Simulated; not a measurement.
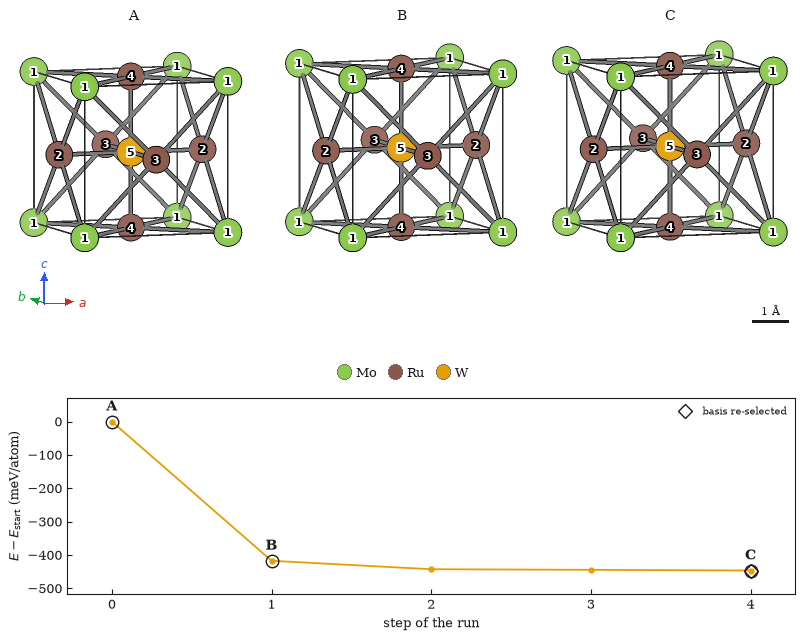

Frames of a relaxation of a crystal of MoRu3W (a generated structure, set up in Pm-3m) (coarse preliminary run), marked on the history of the run. The picture is a ball-and-stick view of the cell of the calculation, seen from a free direction.

Method: DFT PBE, scalar-relativistic, plane waves, PAW.

The input:
```yaml
crystal:
  lattice:
    - [4.30457737, 0.0, 0.0]
    - [0.0, 4.30457737, 0.0]
    - [0.0, 0.0, 4.30457737]
  atoms:
    - { symbol: Mo, position: [0.0, 0.0, 0.0] }
    - { symbol: Ru, position: [0.0, 0.5, 0.5] }
    - { symbol: Ru, position: [0.5, 0.0, 0.5] }
    - { symbol: Ru, position: [0.5, 0.5, 0.0] }
    - { symbol: W, position: [0.5, 0.5, 0.5] }
basis:
  ecutwfc: 420
kpoints:
  mp_grid: { grid: [4, 4, 4] }
hamiltonian:
  xc: pbe
scf:
  occupations: { method: gaussian, width: 0.1 }
  lower_state_search: "off"
output:
  forces: true
  stress: true
  eigenvalues: true
relax:
  adjacent_minimum: "off"
  f_tol: 0.04
  max_steps: 70
  cell: { stress_tol: 0.4 }
```

Command:
```bash
dft run input.yaml --threads 1 --pin off --max-ram 2560MiB --backend cpu --events-out ev --progress --plain --runs-dir out
```

Question: What happens along the run?

Answer: The atoms keep their places relative to the cell (all moves are under 0.005 Å). The drawn cell changes as follows: a = b = c 4.305 → 4.590 Å (+6.6 %); the volume changes by +21.3 %. Near-neighbour distances that change, for instance: Mo1–Ru2 3.044 → 3.246 Å, Ru2–W5 2.152 → 2.295 Å. The space group stays Pm-3m (No. 221). After 3 accepted moves (4 points after the start) the energy has fallen by 446 meV per atom. All forces vanish by symmetry, so only the cell relaxes. Pressure: 49.74 GPa at the start and 0.37 GPa at the end. At 1 point the geometry stayed and the basis and grid were re-selected for the new cell (energy shift of 2.0 meV per atom at most each time). The run took 18 s on 1 thread of Intel(R) Xeon(R) Platinum 8259CL CPU @ 2.50GHz (Skylake/Cascade Lake) (shared host), peak memory 0.46 GiB. Energy changes below include the shifts from bases selected anew. From step 0 to 1: volume +15.3 %, energy −417 meV per atom. From step 1 to 4: volume +5.1 %, energy −29.2 meV per atom.

| step | E − E(0), meV/atom | pressure, GPa | volume, Å³/atom | note |
| --- | --- | --- | --- | --- |
| 0 | 0.00 | 49.74 | 15.952 |  |
| 1 | -417.17 | 9.60 | 18.401 |  |
| 2 | -442.53 | 2.37 | 19.101 |  |
| 3 | -444.34 | 0.19 | 19.342 |  |
| 4 | -446.33 | 0.37 | 19.342 | same geometry, new basis |
